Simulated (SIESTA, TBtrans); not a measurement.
# 13 atomic layers of ZnS(001), S-terminated, between Pd(100) leads (relaxed at zero bias, lead layers held): electron transport, part 2 of 3

Aim: how much does the transmission of 13 atomic layers of ZnS(001), S-terminated, between Pd(100) leads (relaxed at zero bias, lead layers held) hang on the level of theory, and what does each level cost? The current runs along the third cell vector; the first and last atoms are layers of the leads.

SIESTA 5.4.2 and TBtrans 5.4.2; PBE, numerical atomic orbitals (DZP), PseudoDojo norm-conserving files converted to PSML; other levels are named step by step (the session's first sound run).

So far. Step 2 (Relaxation with the leads held): The path lists 4 of the run's 5 geometries; the energy of the last one is missing from the table. From the first geometry to the last the energy changes by -0.149 eV. Step 3 (Bulk run of the lead): SIESTA lists orbital radii in bohr. The longest on the lead's atoms, 7.50 bohr, is 3.97 Å, so two such orbitals overlap up to 7.94 Å; the nearest atoms of layers two apart are 10.05 Å apart.

In doubt: a PseudoDojo file used here is known to give poor structures and forces, which bears on pressures, cells, forces and phonons.

## 4. Self-consistent junction, 0 V, case PBE, DZP, periodic

This step: PBE, numerical atomic orbitals (DZP), PseudoDojo norm-conserving files converted to PSML; periodic run of the junction (SIESTA 5.4.2).

System of this step: 13 atomic layers of ZnS(001), S-terminated, between Pd(100) leads as built, then relaxed. The cell holds 39 atoms: 26 Pd, 7 S and 6 Zn. Its edges and angles: a = 3.940 Å, b = 3.940 Å, c = 42.804 Å, α = 90.0°, β = 90.0°, γ = 90.0°. Regions: left electrode layer, 8 atoms (8 Pd); scattering region, 23 atoms (10 Pd, 7 S and 6 Zn); right electrode layer, 8 atoms (8 Pd). The structure's axis is c.

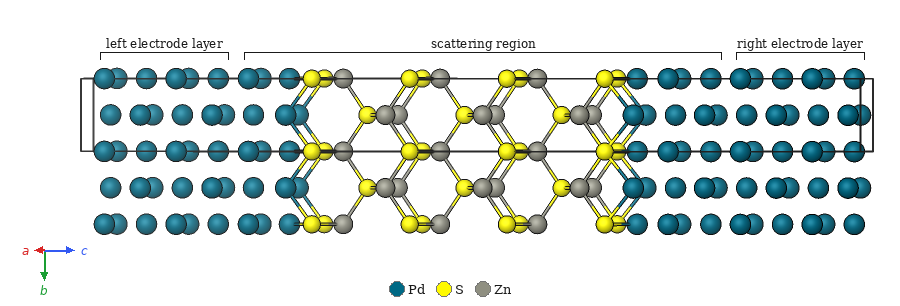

The cell of this step (palladium blue, sulfur yellow, zinc grey). 1×2×1 cells are drawn. Some periodic images of atoms are drawn too.

The junction runs as a periodic cell, and its Hamiltonian is saved for the transmission.

The input, DEV.fdf:

```
SystemLabel DEV
NumberOfAtoms 39
NumberOfSpecies 3
%block ChemicalSpeciesLabel
  1 46 Pd
  2 16 S
  3 30 Zn
%endblock ChemicalSpeciesLabel
LatticeConstant 1.0 Ang
%block LatticeVectors
  3.940000 0.000000 0.000000
  0.000000 3.940000 0.000000
  0.000000 0.000000 42.803525
%endblock LatticeVectors
AtomicCoordinatesFormat Ang
%block AtomicCoordinatesAndAtomicSpecies
  0.000000 0.000000 0.985000 1
  1.970000 1.970000 0.985000 1
  1.970000 0.000000 2.955000 1
  0.000000 1.970000 2.955000 1
  0.000000 0.000000 4.925000 1
  1.970000 1.970000 4.925000 1
  1.970000 0.000000 6.895000 1
  0.000000 1.970000 6.895000 1
  0.000000 0.000000 8.894067 1
  1.970000 1.970000 8.829275 1
  1.970000 0.000000 10.803705 1
  -0.000000 1.970000 10.938420 1
  0.000000 -0.000000 12.374828 2
  1.970000 -0.000000 13.760070 3
  1.970000 1.970000 15.085500 2
  0.000000 1.970000 16.417037 3
  -0.000000 -0.000000 17.748371 2
  1.970000 0.000000 19.082477 3
  1.970000 1.970000 20.417157 2
  -0.000000 1.970000 21.751156 3
  0.000000 0.000000 23.085826 2
  1.970000 -0.000000 24.416752 3
  1.970000 1.970000 25.748320 2
  -0.000000 1.970000 27.076623 3
  -0.000000 -0.000000 28.459194 2
  1.970000 0.000000 29.895589 1
  -0.000000 1.970000 30.029147 1
  -0.000000 0.000000 31.940416 1
  1.970000 1.970000 32.002791 1
  1.970000 -0.000000 33.944005 1
  0.000000 1.970000 33.939001 1
  0.000000 0.000000 35.908525 1
  1.970000 1.970000 35.908525 1
  1.970000 0.000000 37.878525 1
  0.000000 1.970000 37.878525 1
  0.000000 0.000000 39.848525 1
  1.970000 1.970000 39.848525 1
  1.970000 0.000000 41.818525 1
  0.000000 1.970000 41.818525 1
%endblock AtomicCoordinatesAndAtomicSpecies
XC.Functional GGA
XC.Authors PBE
PAO.BasisSize DZP
PAO.EnergyShift 0.01 Ry
PAO.SplitNorm 0.15
Mesh.Cutoff 300 Ry
ElectronicTemperature 300 K
Spin non-polarized
MaxSCFIterations 200
SCF.MustConverge true
SCF.DM.Tolerance 0.0001
SCF.H.Tolerance 0.001 eV
SCF.Mixer.Method Pulay
SCF.Mixer.Weight 0.05
SCF.Mixer.History 10
WriteMullikenPop 1
%block kgrid.MonkhorstPack
  8 0 0 0.0
  0 8 0 0.0
  0 0 2 0.0
%endblock kgrid.MonkhorstPack
%block TS.Elecs
  Left
  Right
%endblock TS.Elecs
%block TS.Elec.Left
  HS ELEC.TSHS
  DM-init bulk
  chemical-potential Left
  semi-inf-direction -A3
  electrode-position 1
  bulk true
  Eta 0.0001 eV
  Out-of-core false
  tbt.Out-of-core false
%endblock TS.Elec.Left
%block TS.Elec.Right
  HS ELEC.TSHS
  DM-init bulk
  chemical-potential Right
  semi-inf-direction +A3
  electrode-position end -1
  bulk true
  Eta 0.0001 eV
  Out-of-core false
  tbt.Out-of-core false
%endblock TS.Elec.Right
%block TS.ChemPots
  Left
  Right
%endblock TS.ChemPots
%block TS.ChemPot.Left
  mu V/2
  contour.eq
    begin
      C-Left
      T-Left
    end
%endblock TS.ChemPot.Left
%block TS.Contour.C-Left
  part circle
  from -150.0 eV + V/2 to -10 kT + V/2
  points 40
  method g-legendre
%endblock TS.Contour.C-Left
%block TS.Contour.T-Left
  part tail
  from prev to inf
  points 10
  method g-fermi
%endblock TS.Contour.T-Left
%block TS.ChemPot.Right
  mu -V/2
  contour.eq
    begin
      C-Right
      T-Right
    end
%endblock TS.ChemPot.Right
%block TS.Contour.C-Right
  part circle
  from -150.0 eV - V/2 to -10 kT - V/2
  points 40
  method g-legendre
%endblock TS.Contour.C-Right
%block TS.Contour.T-Right
  part tail
  from prev to inf
  points 10
  method g-fermi
%endblock TS.Contour.T-Right
TS.Elecs.Neglect.Principal true
TS.Contours.Eq.Pole 2.5 eV
%block TS.Contours.nEq
  neq
%endblock TS.Contours.nEq
%block TS.Contour.nEq.neq
  part line
  from -|V|/2 - 5 kT to |V|/2 + 5 kT
  delta 0.02 eV
  method mid-rule
%endblock TS.Contour.nEq.neq
Diag.ParallelOverK true
SaveElectrostaticPotential true
DM.UseSaveDM true
SolutionMethod diagon
TS.HS.Save true
```

The run is started by

```bash
OMP_NUM_THREADS=1 mpirun -n 4 siesta DEV.fdf > periodic.scf0.out
```

The program printed:

```text
[set-up: chosen lines alone; mixer, timer, moment and ruler lines and repeats of a warning are left out throughout]
                           *  WELCOME TO SIESTA  *
reinit: Reading from file DEV.fdf
reinit: System Label: DEV
Semicore shell(s) with  8 electrons included in the valence for Pd
Semicore shell(s) with  8 electrons included in the valence for Zn
# WARNING: This information might be incomplete!
siesta: System type = bulk
initatomlists: Number of atoms, orbitals, and projectors:     39   699   702
redata: Spin configuration                          = none
redata: Mesh Cutoff                                 =   300.0000 Ry
redata: Max. number of SCF Iter                     =      200
Total number of electrons:   630.000000
siesta: k-grid: Number of k-points = 77
Attempting to read DM from file... Failed...
InitMesh: MESH = 48 x 48 x 450 = 1036800
InitMesh: Mesh cutoff (required, used) =   300.000   305.470 Ry
[...]
iscf     Eharris(eV)        E_KS(eV)     FreeEng(eV)     dDmax    Ef(eV) dHmax(eV)
   scf:    1   -45853.035041  -103378.874940  -103379.002949  1.199853 -1.154125**********
   scf:    2  3755892.704148  1047836.546856  1047836.542639123.686608  1.047206**********
   scf:    3  -451602.820679   -90287.070053   -90287.167121116.245310 -1.267530**********
   scf:    4   -89563.059452  -125246.388795  -125246.437079  7.348199 -2.162610607.913161
   scf:    5  -133725.660424  -131209.669309  -131209.761594  0.629065 -3.239155202.993817
   scf:    6  -129900.455719  -131063.579413  -131063.663428  0.247970 -3.269093210.023401
   scf:    7  -131696.683843  -131625.678462  -131625.779256  0.274856 -3.886602124.897498
   scf:    8  -125883.150860  -130404.882200  -130404.945952  0.477988 -3.184414331.670848
   scf:    9  -131855.445200  -131203.840482  -131203.930205  0.117290 -3.465452233.473634
   scf:   10  -125447.742160  -130548.098570  -130548.178917  0.444861 -3.700439291.596701
   scf:   11  -130825.304289  -130689.720263  -130689.805330  0.038823 -3.717768281.271074
   scf:   12  -131397.982153  -131240.373730  -131240.476501  0.299130 -3.903234215.602187
   scf:   13  -130488.984949  -130933.962914  -130934.065766  0.163589 -4.174396271.653731
   scf:   14  -130642.909701  -130794.942629  -130795.052284  0.043663 -3.914730283.489956
   scf:   15  -131321.688745  -131079.394768  -131079.505038  0.062039 -3.921740253.859496
   scf:   16  -131072.992120  -131079.680389  -131079.781033  0.061867 -4.014419254.506340
   scf:   17  -131824.331575  -131482.537611  -131482.649577  0.069630 -4.060608196.755013
   scf:   18  -131535.750640  -131510.195356  -131510.310107  0.021221 -4.031458191.951382
   scf:   19  -131576.999823  -131546.313035  -131546.424264  0.051238 -4.013774182.994447
   scf:   20  -124932.618182  -130287.745031  -130287.795706  0.433167 -3.421573350.097393
   scf:   21  -132162.312226  -131352.126213  -131352.213158  0.219532 -3.787607213.883657
   scf:   22  -131241.760331  -131955.075734  -131955.200648  0.263503 -4.054473 82.074073
   scf:   23  -131682.646343  -131832.572211  -131832.691696  0.055978 -4.043211121.506669
   scf:   24  -132109.988654  -132013.881568  -132014.009202  0.080918 -4.045721 51.349031
[... further lines left out ...]
   scf:   36  -132058.731152  -132056.419986  -132056.558316  0.021706 -4.076828  6.939532
   scf:   37  -132057.305672  -132056.961462  -132057.099868  0.003636 -4.077650  3.386290
   scf:   38  -132057.111463  -132057.120335  -132057.258799  0.005173 -4.078813  0.275275
   scf:   39  -132057.124951  -132057.123781  -132057.262813  0.004378 -4.084873  0.419456
   scf:   40  -132057.127826  -132057.126421  -132057.265716  0.001984 -4.087969  0.147328
   scf:   41  -132057.127122  -132057.127053  -132057.266851  0.002894 -4.093345  0.197114
   scf:   42  -132057.127808  -132057.127675  -132057.267721  0.001172 -4.095857  0.071041
   scf:   43  -132057.127453  -132057.127650  -132057.268044  0.001644 -4.099001  0.044199
   scf:   44  -132057.127181  -132057.127440  -132057.268112  0.001283 -4.101791  0.043192
   scf:   45  -132057.127271  -132057.127390  -132057.268140  0.000410 -4.102888  0.080075
   scf:   46  -132057.127073  -132057.127298  -132057.268184  0.000676 -4.104814  0.058504
   scf:   47  -132057.127531  -132057.127450  -132057.268285  0.000403 -4.104373  0.042527
   scf:   48  -132057.127244  -132057.127367  -132057.268371  0.000872 -4.107439  0.018945
   scf:   49  -132057.127355  -132057.127371  -132057.268381  0.000365 -4.107881  0.013165
   scf:   50  -132057.127327  -132057.127352  -132057.268382  0.000208 -4.108067  0.010185
   scf:   51  -132057.127323  -132057.127338  -132057.268385  0.000118 -4.108491  0.005667
   scf:   52  -132057.127354  -132057.127346  -132057.268385  0.000042 -4.108465  0.008757
   scf:   53  -132057.127365  -132057.127357  -132057.268388  0.000066 -4.108381  0.003585
   scf:   54  -132057.127334  -132057.127346  -132057.268388  0.000080 -4.108667  0.003601
   scf:   55  -132057.127367  -132057.127356  -132057.268389  0.000061 -4.108646  0.001808
   scf:   56  -132057.127372  -132057.127364  -132057.268390  0.000069 -4.108669  0.002053
   scf:   57  -132057.127375  -132057.127370  -132057.268390  0.000046 -4.108685  0.001486
   scf:   58  -132057.127366  -132057.127368  -132057.268390  0.000017 -4.108743  0.001005
   scf:   59  -132057.127374  -132057.127371  -132057.268390  0.000019 -4.108730  0.000837
SCF Convergence by DM+H criterion
max |DM_out - DM_in|         :     0.0000185913
max |H_out - H_in|      (eV) :     0.0008370146
SCF cycle converged after 59 iterations
[...]
siesta: E_KS(eV) =          -132057.1274
[...]
Max    0.171095    constrained
[...]
siesta: Final energy (eV):
siesta:  Band Struct. =  -20626.267993
siesta:       Kinetic =   47989.565841
siesta:       Hartree =  198476.380564
siesta:         Edftu =       0.000000
siesta:       Eso     =       0.000000
siesta:    Ext. field =       0.000000
siesta:         Exch. =  -18144.378271
siesta:         Corr. =   -1093.951397
siesta:     Bulk bias =       0.000000
siesta:   Exch.-corr. =  -19238.329668
siesta:  Ion-electron = -448477.736563
siesta:       Ion-ion =   89192.992455
siesta:       Ekinion =       0.000000
siesta: D3 dispersion =       0.000000
siesta:         Total = -132057.127371
siesta:         Fermi =      -4.108730
[...]
WARNING: BASIS_ENTHALPY and BASIS_HARRIS_ENTHALPY files are deprecated. They will be removed in future releases.
[...]
Job completed
Job completed
```

Run time: 39 min. Hardware: 4 MPI ranks of Intel Xeon Platinum 8259CL at 2.50GHz (Skylake/Cascade Lake), shared host; peak memory 1.6 GiB.

Numbers from this step:

```yaml
free_energy: -132057.2684 eV
fermi_energy: -4.109 eV
orbitals: 699
lead_step: 0.001593 eV
```

This run is periodic; the leads' self-energies come in only at the next step. Counted from each run's Fermi level, the end layer's on-site energies lie 0.0016 eV from those of the bulk electrode, a small step on average.

## 5. T(E) at 0 V, case PBE, DZP, periodic

This step: PBE, numerical atomic orbitals (DZP), PseudoDojo norm-conserving files converted to PSML; Hamiltonian of the periodic cell between leads' self-energies (TBtrans 5.4.2).

T(E) comes from the Green function of the saved Hamiltonian with both leads attached, energy by energy.

The input, TBT.fdf:

```
TS.Voltage 0 eV
TBT.HS DEV.TSHS
%block TBT.k
  14 0 0 0.0
  0 14 0 0.0
  0 0 1 0.0
%endblock TBT.k
%block TBT.Contour.line
  from -1.02 eV to 1.02 eV
  delta 0.04 eV
  method mid-rule
%endblock TBT.Contour.line
TBT.T.Bulk true
TBT.DOS.Gf true
TBT.T.Eig 0
TBT.Elecs.Eta 0.0001 eV
%include DEV.fdf
```

The run is started by

```bash
OMP_NUM_THREADS=1 mpirun -n 4 tbtrans TBT.fdf > periodic.tbt0.out
```

The program printed:

```text
[set-up: chosen lines alone; mixer, timer, moment and ruler lines and repeats of a warning are left out throughout]
                           *  WELCOME TO TBtrans  *
reinit: Reading from file TBT.fdf
reinit: System Label: DEV
tbt: Number of transport k-points = 100
tbt: Electronic temperature (reference)             =  300.0000 K
tbt: No applied bias
tbt:           >> Electrodes <<
tbt: >> Left
tbt:   Chemical shift                               =    0.000000 eV
tbt:   Electronic temperature                       =  300.000000 K
tbt:   Electrode self-energy imaginary Eta          =  0.1000E-03 eV
tbt: >> Right
tbt:   Chemical shift                               =    0.000000 eV
tbt:   Electronic temperature                       =  300.000000 K
tbt:   Electrode self-energy imaginary Eta          =  0.1000E-03 eV
ts:              >> TBtrans contour <<
 Left principal cell is perfect!
 Right principal cell is perfect!
Region (23): [A]-device
  [ 9 -- 31 ]
  [ 1 -- 8 ]
  [ 9 -- 14 ]
  [ 32 -- 39 ]
  [ 25 -- 31 ]
Region (5): [TRI] device region
tbt: [memory] sum of electrode and sparse: 13.904 MB
tbt: Estimated file size of DEV.TBT.nc: 13.668 MB
[...]
Currents (ensure entire Fermi function window):
Left -> Right, V [V] / I [A]:  0.00000     V /  0.00000     A
Left -> Right, V [V] / P [W]:  0.00000     V /  0.00000     W
```

Elapsed: 9.5 min, on 4 MPI ranks; peak memory 0.26 GiB.

Numbers from this step:

| Quantity | Value |
| --- | --- |
| transmission at the Fermi level | 9.95e-4 |
| open channels of the lead | 3.163 |
| conductance | 9.43e-4 G₀ |
| conductance per area | 4.70e11 S/m² |

One spin. The transmission by energy, zero at the Fermi level:

| energy (eV) | transmission |
| --- | --- |
| -1.000 | 3.8e-4 |
| -0.800 | 3.1e-4 |
| -0.600 | 3.0e-4 |
| -0.400 | 3.6e-4 |
| -0.200 | 5.4e-4 |
| 0.000 | 1.0e-3 |
| 0.200 | 7.5e-4 |
| 0.320 | 0.0173 |
| 0.400 | 0.00100 |
| 0.600 | 0.00179 |
| 0.800 | 0.00545 |
| 1.000 | 0.0153 |

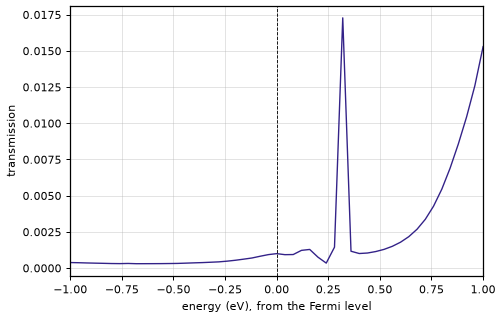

Transmission against energy.

At the mean Fermi level; k in fractions of b1, b2. Transmission by k, the first 40 of 100 rows:

| k1 | k2 | weight | t |
| --- | --- | --- | --- |
| -0.4286 | 0 | 0.0102 | 4.39e-5 |
| -0.3571 | 0 | 0.0102 | 3.58e-5 |
| -0.2857 | 0 | 0.0102 | 3.07e-7 |
| -0.2143 | 0 | 0.0102 | 0.001209 |
| -0.1429 | 0 | 0.0102 | 0.003144 |
| -0.07143 | 0 | 0.0102 | 0.02344 |
| 0 | 0 | 0.005102 | 0.02955 |
| 0.5 | 0 | 0.005102 | 4.17e-5 |
| -0.4286 | 0.07143 | 0.0102 | 4.93e-5 |
| -0.3571 | 0.07143 | 0.0102 | 2.20e-5 |
| -0.2857 | 0.07143 | 0.0102 | 7.90e-6 |
| -0.2143 | 0.07143 | 0.0102 | 4.91e-4 |
| -0.1429 | 0.07143 | 0.0102 | 0.001981 |
| -0.07143 | 0.07143 | 0.0102 | 0.008881 |
| 0 | 0.07143 | 0.0102 | 0.02261 |
| 0.07143 | 0.07143 | 0.0102 | 0.008881 |
| 0.1429 | 0.07143 | 0.0102 | 0.001981 |
| 0.2143 | 0.07143 | 0.0102 | 4.91e-4 |
| 0.2857 | 0.07143 | 0.0102 | 7.90e-6 |
| 0.3571 | 0.07143 | 0.0102 | 2.20e-5 |
| 0.4286 | 0.07143 | 0.0102 | 4.93e-5 |
| 0.5 | 0.07143 | 0.0102 | 3.38e-5 |
| -0.4286 | 0.1429 | 0.0102 | 1.67e-6 |
| -0.3571 | 0.1429 | 0.0102 | 1.14e-6 |
| -0.2857 | 0.1429 | 0.0102 | 1.21e-6 |
| -0.2143 | 0.1429 | 0.0102 | 3.94e-5 |
| -0.1429 | 0.1429 | 0.0102 | 8.70e-5 |
| -0.07143 | 0.1429 | 0.0102 | 0.001419 |
| 0 | 0.1429 | 0.0102 | 0.002962 |
| 0.07143 | 0.1429 | 0.0102 | 0.001419 |
| 0.1429 | 0.1429 | 0.0102 | 8.70e-5 |
| 0.2143 | 0.1429 | 0.0102 | 3.94e-5 |
| 0.2857 | 0.1429 | 0.0102 | 1.21e-6 |
| 0.3571 | 0.1429 | 0.0102 | 1.14e-6 |
| 0.4286 | 0.1429 | 0.0102 | 1.67e-6 |
| 0.5 | 0.1429 | 0.0102 | 2.20e-6 |
| -0.4286 | 0.2143 | 0.0102 | 6.58e-7 |
| -0.3571 | 0.2143 | 0.0102 | 2.11e-6 |
| -0.2857 | 0.2143 | 0.0102 | 8.45e-6 |
| -0.2143 | 0.2143 | 0.0102 | 2.83e-5 |

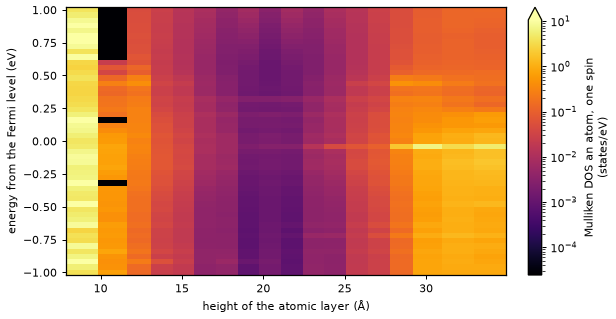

Mulliken DOS an atom, one spin over height of the atomic layer and energy from the Fermi level.

One spin. Table of open channels of the lead by energy, zero at the Fermi level:

| energy (eV) | open channels of the lead |
| --- | --- |
| -1.000 | 4.45 |
| -0.920 | 4.53 |
| -0.800 | 4.30 |
| -0.720 | 4.36 |
| -0.600 | 4.65 |
| -0.520 | 4.45 |
| -0.400 | 4.77 |
| -0.320 | 4.73 |
| -0.200 | 4.65 |
| -0.120 | 4.61 |
| 0.000 | 3.16 |
| 0.120 | 1.98 |
| 0.200 | 1.68 |
| 0.320 | 1.19 |
| 0.400 | 1.23 |
| 0.480 | 1.31 |
| 0.600 | 1.29 |
| 0.720 | 1.33 |
| 0.800 | 1.33 |
| 0.880 | 1.45 |
| 1.000 | 1.45 |

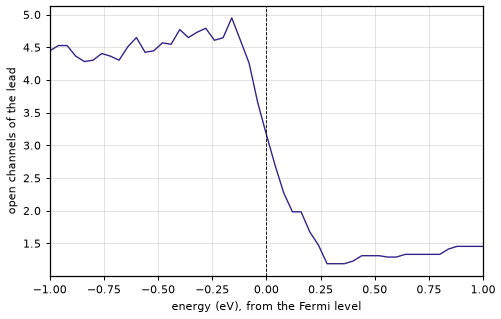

Open channels of the lead against energy.

One spin; device region. The density of states, device by energy, zero at the Fermi level; read off at these points:

| energy (eV) | density of states, device (states/eV) |
| --- | --- |
| -1.000 | 14.3 |
| -0.920 | 28.5 |
| -0.880 | 19.4 |
| -0.760 | 13.2 |
| -0.640 | 25.2 |
| -0.520 | 15.5 |
| -0.400 | 17.1 |
| -0.320 | 43.4 |
| -0.280 | 21.7 |
| -0.160 | 28.1 |
| -0.040 | 44.0 |
| 0.000 | 16.7 |
| 0.040 | 19.3 |
| 0.160 | 51.4 |
| 0.280 | 9.16 |
| 0.400 | 7.43 |
| 0.520 | 7.76 |
| 0.640 | 19.9 |
| 0.760 | 37.2 |
| 0.880 | 20.7 |
| 1.000 | 9.16 |

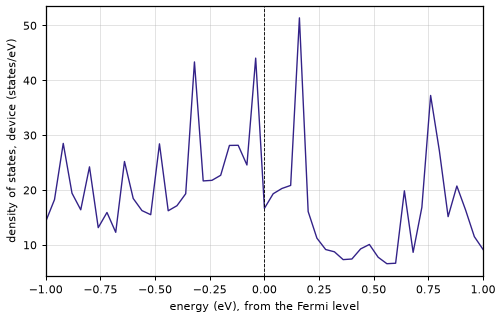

Density of states, device, plotted against energy.

The conductance is 9.4e-4 G0. The layers next to the electrodes carry up to 27 times the density of states of their neighbours, as a mean over the energy window, which a clean join to the bulk electrodes would not give, so these densities of states aren't the junction's own. In two junctions of this kind that were run again with their own Hamiltonian in the electrode layers, the excess vanished and the conductance moved by 4 and 5 % (one of them with a smaller broadening too); single k-points can move more. By hand: With G0 = 2e²/h = 77.48 µS, G = 9.4e-4 × 77.48 µS = 0.0730 µS, a resistance of 13.7 MΩ a cell. Per area that is a resistance of 2.13 Ω µm². The largest transmission lies at normal incidence, 0.030.

## 6. The junction at zero bias, case basis SZP

This step: PBE, numerical atomic orbitals (SZP), PseudoDojo norm-conserving files converted to PSML; periodic run of the junction (SIESTA 5.4.2).

Changed here: basis SZP. A smaller basis is cheaper as a rule and a larger one more complete; the conductance shows what that is worth. The electrode was run again at this level first.

Changes to DEV.fdf since step 4:

```diff
@@ -58,3 +58,3 @@
 XC.Authors PBE
-PAO.BasisSize DZP
+PAO.BasisSize SZP
 PAO.EnergyShift 0.01 Ry
@@ -89,3 +89,3 @@
   Eta 0.0001 eV
-  Out-of-core false
+  Out-of-core true
   tbt.Out-of-core false
@@ -100,3 +100,3 @@
   Eta 0.0001 eV
-  Out-of-core false
+  Out-of-core true
   tbt.Out-of-core false
```

The run is started by

```bash
OMP_NUM_THREADS=1 mpirun -n 4 siesta DEV.fdf > szp.scf0.out
```

The program printed:

```text
[...]
initatomlists: Number of atoms, orbitals, and projectors:     39   479   702
siesta: k-grid: Number of k-points = 77
Attempting to read DM from file... Failed...
InitMesh: MESH = 48 x 48 x 450 = 1036800
[...]
iscf     Eharris(eV)        E_KS(eV)     FreeEng(eV)     dDmax    Ef(eV) dHmax(eV)
[...]
scf:   44  -132043.679678  -132043.679680  -132043.823165  0.000040 -4.228702  0.002623
   scf:   45  -132043.679676  -132043.679678  -132043.823165  0.000019 -4.228765  0.001294
   scf:   46  -132043.679677  -132043.679678  -132043.823165  0.000014 -4.228796  0.001158
   scf:   47  -132043.679673  -132043.679676  -132043.823165  0.000016 -4.228850  0.000981
[...]
SCF Convergence by DM+H criterion
max |DM_out - DM_in|         :     0.0000158798
max |H_out - H_in|      (eV) :     0.0009813526
SCF cycle converged after 47 iterations
siesta:         Total = -132043.679676
siesta:         Fermi =      -4.228850
Job completed
```

Elapsed: 12 min, on 4 MPI ranks; peak memory 1.4 GiB.

This step gave:

* free energy: -132043.8232 eV
* Fermi energy: -4.229 eV
* orbitals: 479
* lead step: 0.002554 eV

Counted from each run's Fermi level, the end layer's on-site energies lie 0.0026 eV from those of the bulk electrode, a small step on average. The largest force on an atom between the electrode layers is 0.42 eV/Å.

(Part 2 of 3 ends here.)

[Logs are printed without paths, hosts, clocks, repeated set-up lines and the standing remarks that a program may print on its own settings, such as how far it seeks lower states.]

[Hosts, paths, dates, database ids (printed as entryN), source tags and the programs' standing remarks are cut or masked in the printed files.]

[The hand estimate by Mott's formula is printed only where it lies within 25 % of the full integral.]
